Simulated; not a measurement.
## Band gap of TeWO (2H monolayer (Janus)) from density functionals to GW

Aim: the gap of TeWO (2H monolayer (Janus)) at several levels of theory on one structure, with the time that each takes.

Program: an electronic-structure code. Level of theory: density functionals, hybrids and G0W0, plane waves, PAW. Results are calculated unless marked as measured.

### 1. Starting point

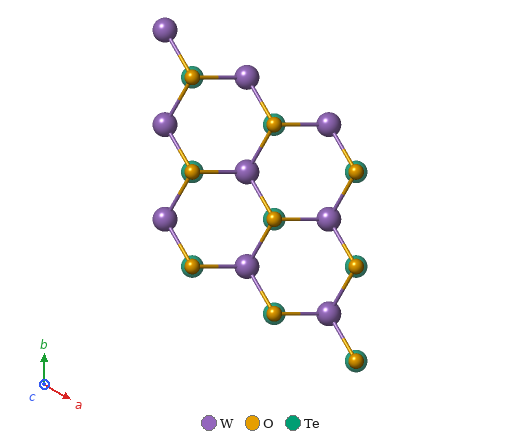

The starting structure, seen from above (tungsten purple, oxygen orange, tellurium teal). 3×3×1 cells are drawn.

The cell holds 3 atoms: 1 W, 1 O and 1 Te. Cell: a = 3.187 Å, b = 3.187 Å, c = 29.300 Å, α = 90.0°, β = 90.0°, γ = 120.0°. Vacuum lies along c.

The structure was relaxed with PBE. The runs that relaxed it are not among those shown. Spin-orbit coupling is left out unless a step names it. The Coulomb interaction is cut off across the vacuum.

The logs state that the PAW files were generated under PBE.

### 2. PBE on the 9×9×1 mesh

Levels along a band path and on the mesh show where this functional puts the band edges.

This step: DFT, PBE, plane waves, PAW; PAW set soft_1.

The input, input.yaml:

```yaml
crystal:
  lattice:
    - [3.1874273731, 0.0, 0.0]
    - [-1.5937136866, 2.7603930778, 0.0]
    - [0.0, 0.0, 29.3]
  atoms:
    - { symbol: W, position: [0.3333333333, 0.6666666667, 0.5153992336] }
    - { symbol: O, position: [0.6666666667, 0.3333333333, 0.5520064464] }
    - { symbol: Te, position: [0.6666666667, 0.3333333333, 0.4479935536] }
  periodic: [true, true, false]
kpoints:
  mp_grid: { grid: [9, 9, 1] }
  band_path:
    path:
      - [0, 0, 0]
      - [0.5, 0, 0]
      - [0.3333333333333, 0.3333333333333, 0]
      - [0, 0, 0]
    npoints: 10
hamiltonian:
  xc: pbe
  pseudopotentials: { kind: paw, paw: { folder: soft_1 } }
scf:
  occupations: { method: fermi_dirac, width: 0.02 }
  n_extra_bands: 5
output:
  eigenvalues: true
  write_density: true
  write_potential: true
  elf: true
  volumetric_format: npy
```

Command:

```console
dft run input.yaml --threads 8 --pin off --max-ram 17510MiB --backend cpu --events-out ev --progress --plain --runs-dir out
```

Numbers of over 12 decimals in the logs are rounded to 6 here.

The log of the run:

```text
scf.n_extra_bands = 5 over 18 filled bands (N_el = 36.0): the run solves 23 bands
Engine: dft, aarch64-unknown-linux-gnu
Pseudopotentials: kind: paw
Pseudopotential: W, paw, valence charge 14, recommended cutoff 420 eV (normal), soft_1/W.paw
Pseudopotential: O, paw, valence charge 6, recommended cutoff 420 eV (normal), soft_1/O.paw
Pseudopotential: Te, paw, valence charge 16, recommended cutoff 420 eV (normal), soft_1/Te.paw
Functional definition: PBE
  parameter kappa = 0.804
  parameter beta = 0.066725
  exchange = pbe_x(kappa = kappa, mu = beta*pi^2/3)
  correlation = pbe_c(beta = beta)
Crystal: 3 atoms, lattice volume = 257.798 Å³
Basis set: ecut = 420 eV, 5113 PW (Γ)
Bands: 23, of which v1, the nominal top of the filled ones, is band 18 counted from 1 (17 counted from 0)
Symmetry: 6 space group operations
Space group: P3m1 (ITA 156), of the structure as read, at distance tolerance 6.4e-5 Å
k-points: 12 of 81 (time reversal used)
Non-local potential: W, projectors of the file, l = 0: 3, l = 1: 2, l = 2: 2, l = 3: 1
Non-local potential: O, projectors of the file, l = 0: 2, l = 1: 2, l = 2: 1
Non-local potential: Te, projectors of the file, l = 0: 2, l = 1: 2, l = 2: 2, l = 3: 1
PAW form: soft (Blöchl's): semilocal exchange-correlation on the pseudo side does not see the compensation charge
PAW one-centre angular grid: W, 590 points (default); XC on 64 Gauss nodes
PAW one-centre angular grid: O, 110 points (default); XC on 64 Gauss nodes
PAW one-centre angular grid: Te, 590 points (default); XC on 64 Gauss nodes
Initial density: superposition of atomic densities (neutral atoms: chi_scale 0, normalization atom)
Initial wavefunctions: pseudopotential atomic-orbital guess
Functional: x = pbe(κ = 0.804, μ = 0.219515), c = pbe(β = 0.066725)
SCF iter   1: F=—  HF=-17934.597031 eV  |F-HF|=—  |Δ(HF+E_count)|=         —  Δρ=4.79e-2  dr2=1.10e1  ethr=3.10e-3  ⟨swp⟩=16.5  Hψ=2452  notcnv=0
preconditioner: auto → Resta (q_TF=auto, 1.965 Å⁻¹)  ε∞=2.1  [insulator: Δε(μ)=1.801 eV  Ē_g=8.724 eV  σ=0.020 eV  W_gap=1.00  n_scr=18 (ndim 8)  ℏωp=9.3 eV  f_vac=0.764  D(μ)=0.00/eV (n_scr^D=0)  ε∞_Penn≈2.1  vacuum switching on, ρ_ref=5.5e-3 e/Å³]
SCF iter   2: F=—  HF=-17935.962870 eV  |F-HF|=—  |Δ(HF+E_count)|=    1.37e0  Δρ=7.06e-2  dr2=5.59e1  ethr=3.10e-3  ⟨swp⟩=6.7  Hψ=956  notcnv=0  defer=12  recentre
preconditioner: auto → LDOS  [insulator: Δε(μ)=0.115 eV  Ē_g=8.794 eV  σ=0.020 eV  W_gap=0.87  n_scr=18 (ndim 8)  ℏωp=9.8 eV  f_vac=0.767  D(μ)=0.40/eV (n_scr^D=4)  ε∞_Penn≈2.2  β→1.0]
SCF iter   3: F=—  HF=-17933.291474 eV  |F-HF|=—  |Δ(HF+E_count)|=    2.67e0  Δρ=2.54e-2  dr2=3.75e0  ethr=3.10e-3  ⟨swp⟩=5.8  Hψ=933  notcnv=0  defer=4
SCF iter   4: F=—  HF=-17932.808048 eV  |F-HF|=—  |Δ(HF+E_count)|=   4.83e-1  Δρ=5.82e-3  dr2=4.75e-1  ethr=3.10e-3  ⟨swp⟩=3.8  Hψ=603  notcnv=0  defer=12
SCF iter   5: F=—  HF=-17932.754171 eV  |F-HF|=—  |Δ(HF+E_count)|=   5.39e-2  Δρ=3.51e-3  dr2=4.43e-2  ethr=1.32e-3  ⟨swp⟩=3.5  Hψ=534  notcnv=0  defer=5
SCF iter   6: F=—  HF=-17932.750708 eV  |F-HF|=—  |Δ(HF+E_count)|=   3.46e-3  Δρ=8.15e-4  dr2=2.44e-3  ethr=1.23e-4  ⟨swp⟩=4.0  Hψ=632  notcnv=0  defer=5
SCF iter   7: F=—  HF=-17932.750526 eV  |F-HF|=—  |Δ(HF+E_count)|=   1.81e-4  Δρ=2.38e-4  dr2=1.01e-4  ethr=6.77e-6  ⟨swp⟩=4.3  Hψ=704  notcnv=0  defer=5
SCF iter   8: F=—  HF=-17932.750617 eV  |F-HF|=—  |Δ(HF+E_count)|=   9.03e-5  Δρ=7.27e-5  dr2=1.68e-5  ethr=2.82e-7  ⟨swp⟩=3.8  Hψ=705  notcnv=0  defer=5
SCF iter   9: F=—  HF=-17932.750520 eV  |F-HF|=—  |Δ(HF+E_count)|=   9.72e-5  Δρ=1.82e-5  dr2=9.53e-7  ethr=4.66e-8  ⟨swp⟩=3.1  Hψ=467  notcnv=0  defer=5
SCF iter  10: F=-17932.750521 eV  HF=-17932.750521 eV  |F-HF|=3.75e-8  |Δ(HF+E_count)|=   1.66e-6  Δρ=4.16e-6  dr2=3.83e-8  ethr=2.78e-10  ⟨swp⟩=11.0  Hψ=1758  notcnv=0
SCF 1 converged in 10 iterations: F = -17932.750521 eV  dr2 = 3.83e-8
[...]
NSCF: frozen V_eff on 31 k-points
WARN: The output density's exchange-correlation potential varies sharply where the density is thin. Do not read a vacuum level from v_tot or v_xc, or from such a field of the output density. On a cell that repeats whose density bears no net charge and no dipole along the vacuum's axis use v_es (v_loc + v_h of the components); under efield.dipole_correction with no amplitude use v_es + v_field, which holds any externa [...]
SCF converged after 10 iterations
Free energy (F): -17932.750521 eV
Harris-Foulkes:  -17932.750521 eV  (|F-HF|=3.75e-8)
Internal energy: -17932.750521 eV  (E = F + TS)
E sigma→0 (E₀):  -17932.750521 eV
Fermi energy:    -4.266610 eV
--- Per-component energies (eV) ---
  E_band       = -1048.887725
  E_kinetic    = 760.867173
  E_local      = -80082.694085  (includes V_loc(G=0)·N_el)
  E_nonlocal   = 93.848366
  E_hartree    = 39602.042434
  E_xc         = -460.874748
  E_vxc        = -423.578454  (∫ρ·V_xc dr)
  E_paw        = -13411.550134  (= ΣΔE_a)
  E_vpaw       = -601.407925  (= ΣTr[D̂ρ^β])
  E_aug_tail   = 0.000963  (compensation charges beyond the density's cutoff)
  E_ewald      = 35565.609510
  E_smearing   = -0.000000  (= −TS)
  E_closure    = -0.000000  (closes the sum)
  Σ components = -17932.750521   (vs F -17932.750521, Δ=0.00e0)
--- Band table (eV; the first three rows and the last of 12) ---
  k-point 0: bands = [... 14 lower, -8.9984, -5.7485, -5.7485, -4.5968, -2.4552 (-2.4552°), -2.4552 (-2.4552°), -2.2989 (-2.2991°), -1.2131, ... 1 higher]
  k-point 1: bands = [... 14 lower, -8.7748, -6.2902, -5.8885, -4.7445, -2.6774 (-2.6773°), -2.3410 (-2.3410°), -2.0774 (-2.0775°), -1.6711, ... 1 higher]
  k-point 2: bands = [... 14 lower, -8.4283, -7.7244, -6.0878, -5.3738, -3.3702, -2.4045, -2.1423 (-2.1423°), -1.2803, ... 1 higher]
  k-point 11: bands = [... 14 lower, -9.4809, -9.2679, -7.4673, -5.8658, -3.8359, -3.0157, -1.4271, -0.9878, ... 1 higher]
  ° read free of the cell's end (the report's vacuum.weakly_bound_levels)
```

It took 3.3 s on 8 threads of Arm Neoverse V1, shared host; peak memory 0.66 GiB.

Numbers from this step:

- filled bands: 18
- gap: 0.7011 eV
- valence top at: Γ
- conduction bottom at: k = (0.400, 0.000, 0.000)
- least direct gap: 1.598 eV
- cell height: 29.30 Å
- thickness between outer atoms: 3.048 Å
- ionisation potential (top face): 5.842 eV
- electron affinity (top face): 5.141 eV

Over mesh and path the gap is 0.701 eV, from k = Γ to k = (0.400, 0.000, 0.000). The least direct gap found is 1.598 eV, at k = (0.111, 0.444, 0.000). The program's warnings for this run: xc potential rough in thin density.

### 3. PBE+SOC on the 9×9×1 mesh

This run has two-component orbitals with spin-orbit coupling.

This step: DFT, PBE with spin-orbit coupling, plane waves, PAW; PAW set soft_1.

input.yaml, the sections that differ from step 2:

```yaml
hamiltonian:
  xc: pbe
  pseudopotentials: { kind: paw_fr, paw: { folder: soft_1 } }
scf:
  occupations: { method: fermi_dirac, width: 0.02 }
  n_extra_bands: 10
magnetization:
  noncollinear: true
  spin_orbit: true
output:
  eigenvalues: true
# crystal, kpoints: as in step 2
```

The log of the run:

```text
[...]
non-collinear run that drives no moment, with spin-orbit: no starting moment large enough to seed its density (crystal.atoms[].spin), no starting occupations that ask for one, no magnetisation constraint and no magnetic field, so the semilocal B_xc is pinned to zero
Crystal: 3 atoms, lattice volume = 257.798 Å³
Basis set: ecut = 420 eV, 5113 PW (Γ)
Bands: 46, of which v1, the nominal top of the filled ones, is band 36 counted from 1 (35 counted from 0)
Symmetry: 6 space group operations + 6 with time reversal
[...]
k-points: 12 of 81 (time reversal used)
Projection manifold: j_resolved (fully-relativistic pseudo-atomic orbitals)
[...]
site 1: m = (+0.0000, +0.0000, +0.0000) μB, |m| = 0.0000 μB  (R = 0.88 Å)
  site 2: m = (+0.0000, +0.0000, +0.0000) μB, |m| = 0.0000 μB  (R = 1.11 Å)
Free energy (F): -17960.074628 eV
[...]
Internal energy: -17960.074628 eV  (E = F + TS)
E sigma→0 (E₀):  -17960.074628 eV
Entropy (-TS):   -0.000000 eV (-0.000 meV/atom)
Fermi energy:    -4.302475 eV
[...]
--- Band table (eV; the first three rows and the last of 12) ---
  k-point 0: bands = [... 32 lower, -5.7096, -5.7096, -4.5696, -4.5696, -2.4767 (-2.4767°), -2.4767 (-2.4767°), -2.4321 (-2.4321°), -2.4321 (-2.4321°), ... 6 higher]
  k-point 1: bands = [... 32 lower, -5.9354, -5.8484, -4.7219, -4.7218, -2.7960 (-2.7960°), -2.6521 (-2.6521°), -2.3537 (-2.3537°), -2.2721 (-2.2722°), ... 6 higher]
  k-point 2: bands = [... 32 lower, -6.1592, -6.0542, -5.3990, -5.2942, -3.5043, -3.2493, -2.4818, -2.4745, ... 6 higher]
  k-point 11: bands = [... 32 lower, -7.5187, -7.4528, -6.0273, -5.6782, -3.8737, -3.8534, -2.9837, -2.9712, ... 6 higher]
  ° read free of the cell's end (the report's vacuum.weakly_bound_levels)
[key lines of the parts left out:]
SCF converged after 11 iterations
Magnetization: |M| = 0.0000 μB,  M = (+0.0000, +0.0000, +0.0000) μB
```

It took 19 s on 8 threads; peak memory 1.8 GiB.

Numbers from this step:

```
filled bands                    : 36
gap                             : 0.5427 eV
valence top at                  : Γ
conduction bottom at            : k = (0.400, 0.000, 0.000)
least direct gap                : 1.378 eV
cell height                     : 29.30 Å
thickness between outer atoms   : 3.048 Å
ionisation potential (top face) : 5.814 eV
electron affinity (top face)    : 5.271 eV
```

Over mesh and path the gap is 0.543 eV, from k = Γ to k = (0.400, 0.000, 0.000). The least direct gap found is 1.378 eV, at k = (0.433, 0.133, 0.000). PBE+SOC against PBE: 0.543 − 0.701 = −0.158 eV, with the same mesh, set of files (read in its fully relativistic form for the spin-orbit run) and cutoff, and both edges at the same k points.

### 4. r2SCAN on the 9×9×1 mesh

r2SCAN is a meta-GGA: it depends on the kinetic-energy density as well as on the density and its gradient.

This step: DFT, r2SCAN, plane waves, PAW; PAW set soft_1.

input.yaml, the sections that differ from step 3:

```yaml
kpoints:
  mp_grid: { grid: [9, 9, 1] }
  band_path:
    path:
      - [0.0, 0.0, 0.0]
      - [0.5, 0.0, 0.0]
      - [0.3333333333, 0.3333333333, 0.0]
      - [0.4, 0.0, 0.0]
      - [0.1111111111, 0.4444444444, 0.0]
    npoints: 1
hamiltonian:
  xc: r2scan
  pseudopotentials: { kind: paw, paw: { folder: soft_1 } }
scf:
  occupations: { method: fixed }
  n_extra_bands: 5
# crystal, output: as in step 3
# magnetization: removed
```

The log of the run:

```text
[...]
Crystal: 3 atoms, lattice volume = 257.798 Å³
Basis set: ecut = 500 eV, 6545 PW (Γ), exchange–correlation on 96×96×864 points (64 copies of the dense FFT grid, shifted against one another)
Bands: 23, of which v1, the nominal top of the filled ones, is band 18 counted from 1 (17 counted from 0)
Symmetry: 6 space group operations
[...]
k-points: 12 of 81 (time reversal used)
[...]
k-point 1: bands = [... 14 lower, -9.1396, -6.5179, -6.1025, -4.9219, -2.6231 (-2.6231°), -2.3331 (-2.3331°), -1.8823 (-1.8824°), -1.5541, ... 1 higher]
  k-point 2: bands = [... 14 lower, -8.7787, -8.0271, -6.3186, -5.5606, -3.3734, -2.4353, -2.0827 (-2.0827°), -0.9916, ... 1 higher]
  k-point 11: bands = [... 14 lower, -9.8550, -9.6249, -7.8076, -6.0582, -3.9004, -3.0662, -1.4166, -0.9060, ... 1 higher]
  ° read free of the cell's end (the report's vacuum.weakly_bound_levels)
[key lines of the parts left out:]
SCF converged after 12 iterations
Free energy (F): -17960.963070 eV
Fermi energy:    -4.763026 eV
```

Run time: 5.1 s. Hardware: 8 threads; peak memory 1.1 GiB; 37 s of CPU time.

Numbers from this step:

```
gap                             : 0.8288 eV
valence top at                  : Γ
conduction bottom at            : k = (0.400, 0.000, 0.000)
least direct gap                : 1.757 eV
ionisation potential (top face) : 6.077 eV
electron affinity (top face)    : 5.248 eV
```

Over mesh and listed points the gap is 0.829 eV, from k = Γ to k = (0.400, 0.000, 0.000). The least direct gap found is 1.757 eV, at k = (0.111, 0.444, 0.000). On the 9×9×1 mesh alone the same run gives 0.830 eV, so that mesh misses an edge of r2SCAN: 0.830 − 0.829 = +0.001 eV. r2SCAN against PBE: 0.829 − 0.701 = +0.128 eV. The runs also differ in plane-wave cutoff (420 eV and 500 eV), so how much of this comes from the functional alone is not known. The program's warnings for this run: metallic iterate.

### 5. HSE06 on the 6×6×1 mesh

HSE06 mixes in a quarter of exact exchange at short range.

This step: DFT, HSE06, plane waves, PAW; PAW set soft_1.

input.yaml: that of step 4 with these lines changed.

```diff
@@ -11,3 +11,3 @@
 kpoints:
-  mp_grid: { grid: [9, 9, 1] }
+  mp_grid: { grid: [6, 6, 1] }
   band_path:
@@ -21,3 +21,3 @@
 hamiltonian:
-  xc: r2scan
+  xc: hse06
   pseudopotentials: { kind: paw, paw: { folder: soft_1 } }
@@ -26,2 +26,3 @@
   n_extra_bands: 5
+  convergence: { dr2_threshold: 1.0e-10 }
 output:
```

The log of the run:

```text
[...]
davidson cushion auto → on  (no smearing: the cushion is to keep the highest requested band from converging to the state above it; pin scf.eigensolver.cushion to override)
Crystal: 3 atoms, lattice volume = 257.798 Å³
Basis set: ecut = 420 eV, 5113 PW (Γ)
Bands: 23, of which v1, the nominal top of the filled ones, is band 18 counted from 1 (17 counted from 0)
Symmetry: 6 space group operations
[...]
k-points: 7 of 36 (time reversal used)
[...]
k-point 0: bands = [... 14 lower, -9.9728, -6.2994, -6.2994, -5.0266, -2.1685, -2.1685, -2.1582, -1.1019, ... 1 higher]
  k-point 1: bands = [... 14 lower, -9.5286, -7.5990, -6.5677, -5.5281, -2.7497, -2.0947, -1.9749, -1.4873, ... 1 higher]
  k-point 2: bands = [... 14 lower, -10.5809, -8.8119, -6.7199, -6.4916, -3.7376, -2.4200, -1.5053, -0.4081, ... 1 higher]
  k-point 6: bands = [... 14 lower, -10.6589, -10.3493, -8.3086, -6.3895, -3.7238, -2.8925, -1.0628, -0.5216, ... 1 higher]
  the weakly bound empty levels are not read free of the cell's end (exact_exchange)
[key lines of the parts left out:]
Free energy (F): -17937.559678 eV
Fermi energy:    -5.026569 eV
```

Wall time 41 s (8 threads); peak memory 3.4 GiB; 4.8 min of CPU time.

Numbers from this step:

```yaml
gap: 1.239 eV
valence_top_at: Γ
conduction_bottom_at: k = (0.400, 0.000, 0.000)
least_direct_gap: 2.265 eV
ionisation_potential_top_face: 6.414 eV
electron_affinity_top_face: 5.175 eV
exact_exchange_fraction: 0.25
```

Over mesh and listed points the gap is 1.239 eV, from k = Γ to k = (0.400, 0.000, 0.000). The least direct gap found is 2.265 eV, at k = (0.111, 0.444, 0.000). On the 6×6×1 mesh alone the same run gives 1.263 eV, so that mesh misses an edge of HSE06: 1.263 − 1.239 = +0.024 eV. HSE06 against PBE: 1.239 − 0.701 = +0.538 eV. The runs also differ in mesh (9×9×1 and 6×6×1), so how much of this comes from the functional alone is not known. The program's warnings for this run: metallic iterate.

### 6. PBE0 on the 6×6×1 mesh

PBE0 mixes in a quarter of exact exchange at all distances.

This step: DFT, PBE0, plane waves, PAW; PAW set soft_1.

input.yaml: that of step 5 with these lines changed.

```diff
@@ -21,3 +21,3 @@
 hamiltonian:
-  xc: hse06
+  xc: pbe0
   pseudopotentials: { kind: paw, paw: { folder: soft_1 } }
@@ -26,4 +26,7 @@
   n_extra_bands: 5
-  convergence: { dr2_threshold: 1.0e-10 }
 output:
   eigenvalues: true
+  write_density: true
+  write_potential: true
+  elf: true
+  volumetric_format: npy
```

The log of the run:

```text
[...]
Crystal: 3 atoms, lattice volume = 257.798 Å³
Basis set: ecut = 420 eV, 5113 PW (Γ)
Bands: 23, of which v1, the nominal top of the filled ones, is band 18 counted from 1 (17 counted from 0)
Symmetry: 6 space group operations
[...]
k-points: 7 of 36 (time reversal used)
[...]
k-point 0: bands = [... 14 lower, -10.3817, -6.6600, -6.6600, -5.3692, -1.8859, -1.8127, -1.8127, -0.9660, ... 1 higher]
  k-point 1: bands = [... 14 lower, -9.9305, -7.9720, -6.9268, -5.8835, -2.4091, -1.7394, -1.6235, -1.2086, ... 1 higher]
  k-point 2: bands = [... 14 lower, -10.9848, -9.2000, -7.0769, -6.8711, -3.3887, -2.0659, -1.1305, -0.0230, ... 1 higher]
  k-point 6: bands = [... 14 lower, -11.0604, -10.7470, -8.6844, -6.7533, -3.3786, -2.5382, -0.6786, -0.1347, ... 1 higher]
  the weakly bound empty levels are not read free of the cell's end (exact_exchange)
[key lines of the parts left out:]
Free energy (F): -17934.316928 eV
Fermi energy:    -5.369189 eV
```

Elapsed: 39 s, on 8 threads; peak memory 3.3 GiB; 4.6 min of CPU time.

Numbers from this step:

```
gap                             : 1.934 eV
valence top at                  : Γ
conduction bottom at            : k = (0.400, 0.000, 0.000)
least direct gap                : 2.950 eV
ionisation potential (top face) : 6.770 eV
electron affinity (top face)    : 4.836 eV
exact-exchange fraction         : 0.25
```

Over mesh and listed points the gap is 1.934 eV, from k = Γ to k = (0.400, 0.000, 0.000). The least direct gap found is 2.950 eV, at k = (0.111, 0.444, 0.000). On the 6×6×1 mesh alone the same run gives 1.958 eV, so that mesh misses an edge of PBE0: 1.958 − 1.934 = +0.024 eV. PBE0 against HSE06: 1.934 − 1.239 = +0.695 eV, with the same mesh, files and cutoff, and both edges at the same k points. The program's warnings for this run: metallic iterate; xc potential rough in thin density.

(Continued in part 2 of 2.)

[Paths, hosts, dates, memory and timing lines, banners, echoed tables and standing remarks are left out of the program output.]

[Logs are printed without paths, hosts, clocks, repeated set-up lines and the standing remarks that a program may print on its own settings, such as how far it seeks lower states.]

[Runs of the session that timed out or met a known fault of the program may be left out.]

[Cells called generated may have been cut or substituted from an entry of the Crystallography Open Database or the Materials Project.]

[Hosts, paths, dates, database ids (printed as entryN), source tags and the programs' standing remarks are cut or masked in the printed files.]
